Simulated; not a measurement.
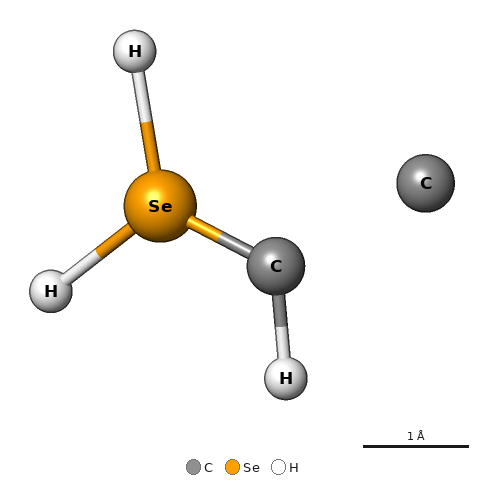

The structure as it stands in the input.

Input:

```yaml
crystal:
  periodic: [false, false, false]
  atoms:
    - {symbol: C, position_ang: [1.409532, -1.429739, 0.990387]}
    - {symbol: C, position_ang: [0.329098, 0.022734, 0.485133]}
    - {symbol: Se, position_ang: [-0.477995, 0.140297, -0.581268]}
    - {symbol: H, position_ang: [-0.624998, -0.976586, -1.586785]}
    - {symbol: H, position_ang: [-1.273436, 1.402299, -0.815199]}
    - {symbol: H, position_ang: [0.374705, 0.879658, 1.160439]}
basis:
  gaussian: {orbitals: def2-SVPD}
total_charge: -1
hamiltonian: {xc: pbe, dispersion: d4}
relax: {f_tol: 0.03, max_steps: 250}
```

Command:

```sh
dft run in.yaml --threads 2 --pin off --events-out ev --progress --plain --max-ram 4352MiB
```

Output (its end):

```
mean field -67449.57032275 eV, -2478.7259904003 hartree, gradient 2.1e-5 eV, S^2 0.000000; 1 other end points of the search recorded, 0 dependent functions left out
the calculation of the forces begins
reference -67449.57036832 eV, -2478.7259920748 hartree; 25, 25 occupied and 80, 80 virtual orbitals, 981 factors
Total energy: -67449.65193725 eV, -2478.7289896780 hartree
Atom 0 at     1.084381    -1.644669     0.384545 Å, force     0.000118    -0.000121     0.000218 eV/Å
Atom 1 at     0.371658    -0.726572    -0.002019 Å, force     0.002118    -0.001441     0.001844 eV/Å
Atom 2 at    -1.730051     1.967880    -1.155433 Å, force    -0.000500     0.005156     0.003715 eV/Å
Atom 3 at     1.712111    -2.453616     0.724708 Å, force    -0.000397     0.000388    -0.000200 eV/Å
Atom 4 at    -1.424897     2.785329     0.052812 Å, force    -0.000307    -0.004451    -0.004339 eV/Å
Atom 5 at    -0.276296     0.110311    -0.351907 Å, force    -0.001032     0.000468    -0.001238 eV/Å
Dipole moment:     0.425724    -0.537247     0.240846 e Å
```

The run behind this (6 atoms in its input) took 41 s (wall time) on 2 threads of AMD EPYC 9B14. The host was shared, so the time is rough. The program was a development build.
